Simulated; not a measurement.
# Cl on Fe(110): the work function

The potential energy of an electron, averaged over planes parallel to the surface, for a clean slab of Fe(110) and one with Cl on its upper face (PBEsol). Zero is each slab's Fermi level.

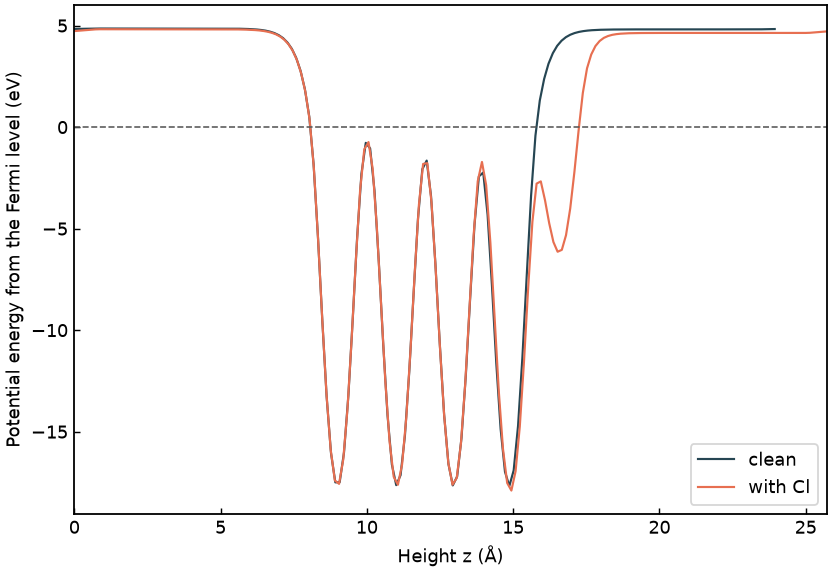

There is one Cl atom to 11.6 Å² of surface. Cl lowers the work function of the covered face from 4.81 to 4.64 eV; the bare lower face of the same slab stays at 4.82 eV. A drop means that the layer carries a dipole with its positive end outwards, of 0.01 e Å for each adsorbate. The slopes at the cell's edges are the counter-step of the dipole correction.

Unless a measurement is named, the values are calculated.

Wall times of the underlying runs (PBEsol, spin-polarised, cutoff 420 eV), all on 4 threads of Arm Neoverse V1, shared host:

| run | formula | atoms | k-mesh | wall time |
| --- | --- | --- | --- | --- |
| relaxation of atoms | Fe | 4 | 13×13×1 | 93 s |
| relaxation of atoms and DOS | Fe8Cl | 18 | 7×7×1 | 19 min |
